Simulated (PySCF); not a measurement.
**C$_{6}$H$_{7}$Al (SMILES CC#[C][AlH][C]#CC): density, localisation and related maps**

```yaml
atoms:
  - { symbol: C, position_ang: [4.0174, -0.7715, 0.5343] }
  - { symbol: C, position_ang: [2.7745, -0.0300, 0.5537] }
  - { symbol: C, position_ang: [1.7309, 0.5951, 0.5707] }
  - { symbol: Al, position_ang: [0.0312, 1.5281, 0.6014] }
  - { symbol: C, position_ang: [-1.7065, 0.7302, 0.2771] }
  - { symbol: C, position_ang: [-2.7726, 0.1801, 0.0749] }
  - { symbol: C, position_ang: [-4.0430, -0.4697, -0.1682] }
  - { symbol: H, position_ang: [3.9942, -1.5177, -0.2608] }
  - { symbol: H, position_ang: [4.8541, -0.0948, 0.3595] }
  - { symbol: H, position_ang: [4.1655, -1.2770, 1.4891] }
  - { symbol: H, position_ang: [0.0657, 3.0407, 0.9183] }
  - { symbol: H, position_ang: [-4.0930, -1.4079, 0.3856] }
  - { symbol: H, position_ang: [-4.1578, -0.6809, -1.2319] }
  - { symbol: H, position_ang: [-4.8612, 0.1749, 0.1542] }
```

Geometry: GFN2-xTB.

Computed with PBE0/def2-SVPD, SCF density, gas phase (PySCF).

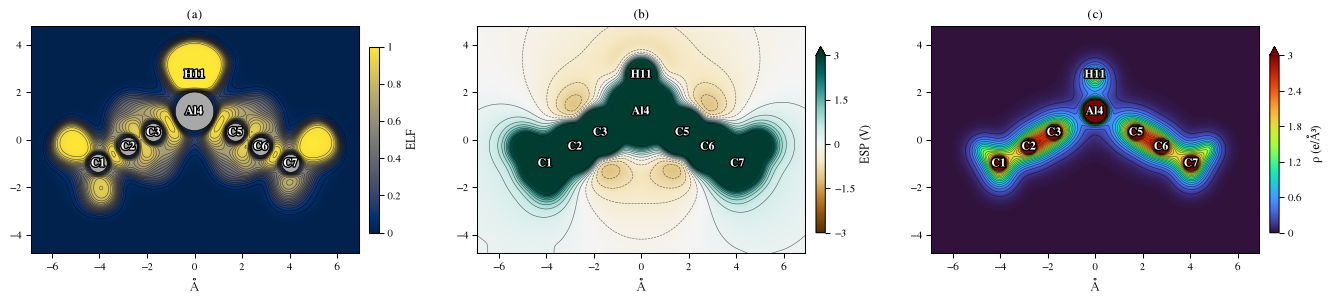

Figure 1. (a) ELF; (b) molecular electrostatic potential; (c) electron density on the plane of atoms C3, Al4 and C5. Grey discs cover the atomic cores in the ELF map.

> Read the bonding off the picture.

Atoms in the plane: C, Al and H.
C–C (1.22 Å): ρ is about 2.7 e/Å³ halfway; the ELF peaks at about 0.85 between the atoms: a multiple bond.
C–Al (1.94 Å): ρ is about 0.69 e/Å³ halfway; the ELF peaks at about 0.95 between the atoms; a polar covalent bond.
Al–H (1.55 Å): ρ at the midpoint is about 0.58 e/Å³; the ELF climbs to about 1 towards the hydrogen.
In this plane, outside the dense part of the molecule, the potential is most negative (−1.2 V) near C3 and C5.

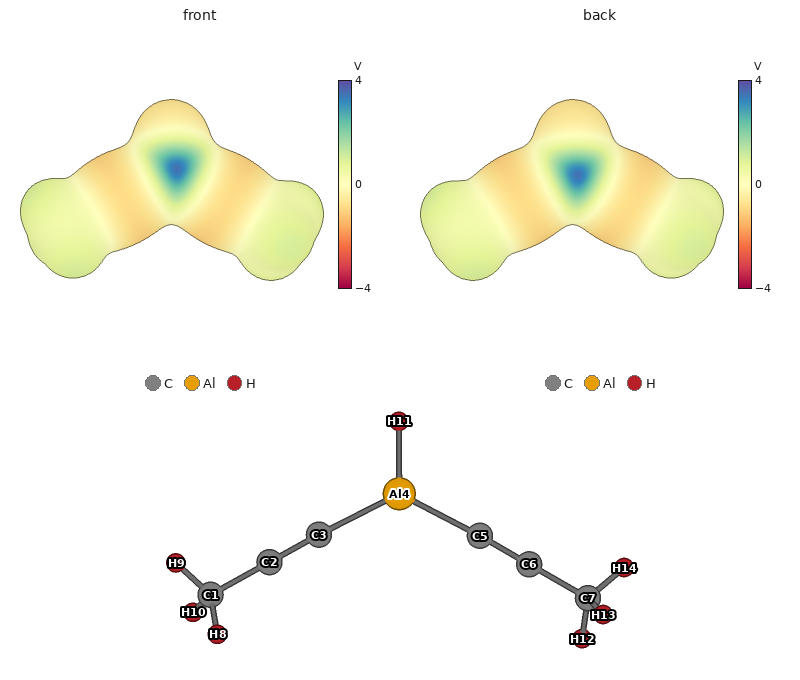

Figure 2. The molecular electrostatic potential painted on the density surface at 0.002 e/bohr³, seen from the front and from behind; red is negative and blue positive. The bare structure is drawn below in the same view.

> Where is the surface potential most negative and most positive?

The most negative region (about −1.0 V) lies over C2, C3, C5 and C6, the most positive (about +3.2 V) over Al4.

The TDDFT PBE0/def2-SVPD run behind this (14 atoms in its input) took 60 s of wall time on one thread of Arm Neoverse N1, with a peak memory of 0.8 GiB. The host was shared with other jobs.
